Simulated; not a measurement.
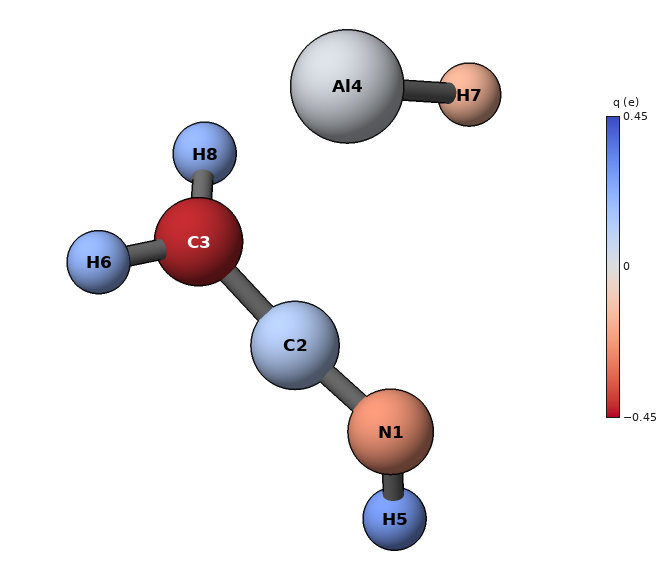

Atoms are coloured by their Mulliken charges. The geometry was computed by an optimisation with PBE0-D4/def2-TZVP. No frequency run is at hand to confirm it as a minimum. Level of theory: RKS PBE0-D4/def2-TZVP.

Which atom carries the highest charge (most positive or least negative)?

Answer. H5 (0.27 e).

And the lowest?

Answer. C3 (−0.42 e).

List the Mulliken charges.

```tsv
atom	value (e)
N1	−0.23
C2	0.11
C3	−0.42
Al4	0.02
H5	0.27
H6	0.20
H7	−0.15
H8	0.20
```

Mulliken values depend strongly on the basis set and can even reverse the polarity of a bond.

Run time: the PBE0-D4/def2-TZVP run behind this (8 atoms in its input) took 66 s of wall time on 2 threads of Arm Neoverse V1. The host was shared, so the time is rough. The program was a development build.
